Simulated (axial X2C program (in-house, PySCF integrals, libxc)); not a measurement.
Relativistic diatomic calculation for IrF⁺

System: IrF⁺, single determinant with M_S = 3/2 and |Λ| = 0.
Method: PW91, spin-free X2C-1e, Ir dyall-cv3z, F dyall-av3z (cores contracted) (axial X2C program (in-house, PySCF integrals, libxc)).

### The input
```
{"zs": [77, 9], "q": 1, "bas": ["dyall-cv3z", "dyall-av3z"], "levels": ["PBE0", "HF", "PW91"], "cc": true, "r0": 1.86, "thr": -2.0, "nmax": 90, "npts": 10, "nst": 2, "ntry": 6}
```

The line is the task of a batch: nuclear charges, charge, bases, the levels to run, a first guess of the distance and further settings. This report covers PW91 without spin-orbit coupling. The log is that of the reference distance 1.817 Å.

Hardware: 1 thread of Arm Neoverse V1, 24 GiB of memory available, shared host.

Launched within a batch (the task file carries these settings):
```bash
python <driver script> task.json out
```

### Output
```
spin-free X2C-1e  PW91
basis functions 232  fitting functions 1155  grid points 5075
iter        total energy     max residual
   1     -17931.104880707     3.42e-01
   2     -17931.110051106     2.23e-01
   3     -17931.113294356     6.90e-02
   4     -17931.113327841     2.75e-02
   5     -17931.113683628     1.06e-02
   6     -17931.113696510     3.95e-03
   7     -17931.113699801     4.41e-04
   8     -17931.113699979     6.81e-04
   9     -17931.113700060     5.02e-05
  10     -17931.113700062     3.31e-05
  11     -17931.113700063     1.90e-06
converged
one-electron -24963.64642979  Coulomb 7195.67594025  exact exchange 0.00000000  xc functional -364.97029207  nuclear repulsion 201.82708155
```

### The points of the curve

```tsv
R (Å)	E (hartree)	dipole (D; origin at the first atom, positive when the second is positive)	highest filled (eV)	lowest empty (eV)
1.708	−17931.110617	−1.14	−13.37	−13.02
1.762	−17931.114185	−1.34	−13.38	−13.09
1.817	−17931.113700	−1.51	−13.40	−13.18
1.881	−17931.109503	−1.69	−13.43	−13.26
1.944	−17931.102631	−1.84	−13.47	−13.34
```

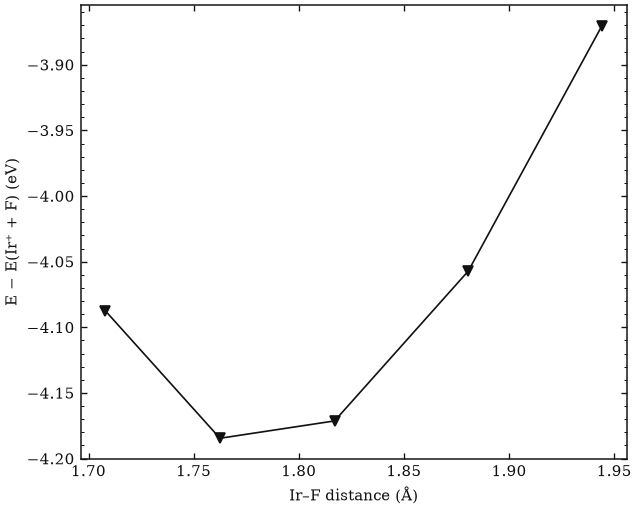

*Energy at 5 bond lengths, for one set of occupations held fixed; the line joins the points.*

A polynomial of degree 3 through 5 points gives rₑ = 1.782 Å, ωₑ = 719.7 cm⁻¹ and Bₑ = 0.3071 cm⁻¹. The minimum lies 4.19 eV below Ir⁺ + F, each computed as one determinant at the same level.

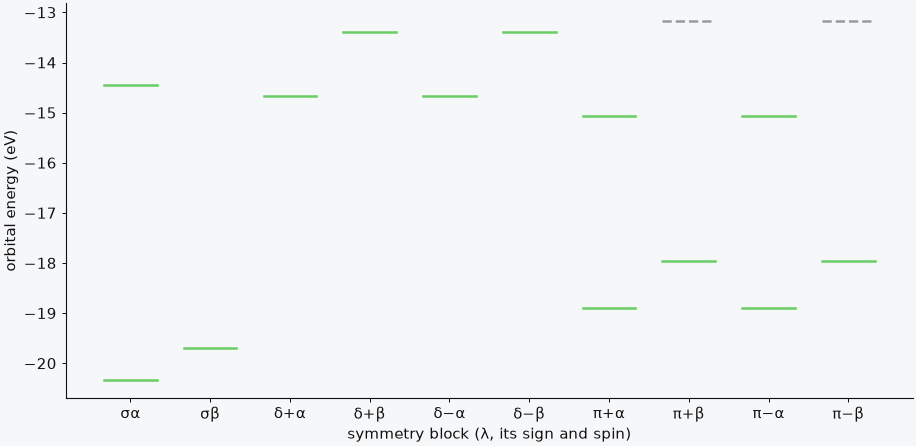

*Orbital energies near the frontier at 1.82 Å, filled (solid) and empty (dashed); a label such as π−α means λ = −1 and α spin.*

The highest filled orbital (δ+β; 100 % Ir d) lies at −13.40 eV, the lowest empty one (π+β; 79 % Ir d, 15 % F p) at −13.18 eV.

### Summary

- outcome: converged
- bond length rₑ: 1.782 Å
- ωₑ: 719.7 cm⁻¹
- energy at the minimum: −17931.11441 hartree
- depth below the fragments: 4.19 eV
- largest ⟨S²⟩ along the curve: 3.76
- wall time: 5 s
- peak memory: 1 GiB

### Notes

Caveats: 5 of the 10 points asked for were kept.
